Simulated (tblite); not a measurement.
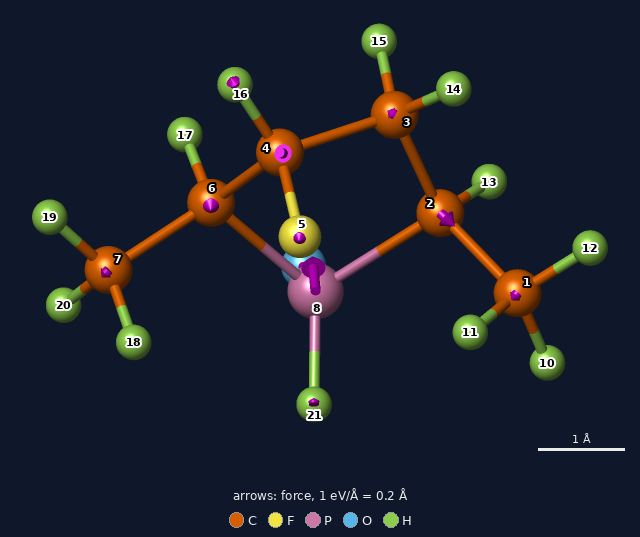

Starting geometry of C$_{6}$H$_{12}$FOP with the computed forces as purple arrows. Style: ball-and-stick. Shown at a tilt.

These are results of GFN2-xTB geometry optimisation, gas phase in tblite 0.8.0, not measurements. 

### Is this structure relaxed? If not, where do the atoms go?

It isn't relaxed: the largest force vector, on the P atom, is 3.63 eV/Å. The final displacements have little in common with the starting forces (cosine between the two patterns 0.18). The O atom moves most after the best rigid fit: 0.46 Å. By element the largest moves are O 0.46 Å, H 0.33 Å, C 0.14 Å, F 0.11 Å, P 0.04 Å. Among the contacts that change: O–P 1.518 → 1.463 Å, C–H 1.075 → 1.096 Å, C–F 1.364 → 1.383 Å, H–P 1.412 → 1.393 Å. Among the angles between lasting bonds that change: C–P–O 108.0° → 117.5°, C–P–O 108.7° → 117.6°, C–P–H 111.1° → 104.1°. Over 107 geometry steps the energy falls by 0.320 eV.
